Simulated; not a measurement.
# How bonds meet in 80SiO₂–20Na₂O (mol %) glass

An 80SiO₂–20Na₂O (mol %) glass at 2.38 g/cm³. 210 atoms were melted at 4500 K with the pair potential of Pedone and co-workers (2006) and cooled to 300 K at 20 K/ps; the structure is a snapshot at 300 K. The density was set from the start.

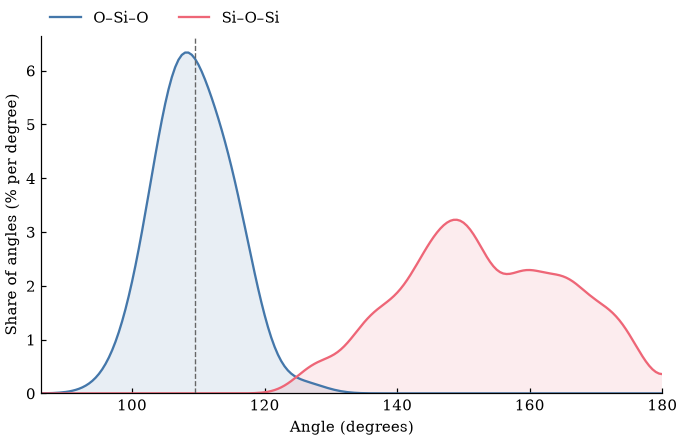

The O–Si–O angles average 109.4° with a standard deviation of 5.5°; every Si atom has four neighbours, and a regular tetrahedron has 109.5° (dashed). The Si–O–Si angles average 153.0° with a standard deviation of 12.3°. The order is thus within the units; the joints between them vary far more. The curves are smoothed by 3°.

Values given without a source come from calculations.

The run (SCF, PBE, Na2Si4O9, 210 atoms, k-mesh 1×1×1, cutoff 420 eV) took 37 s on 8 threads of Arm Neoverse V2, shared host.
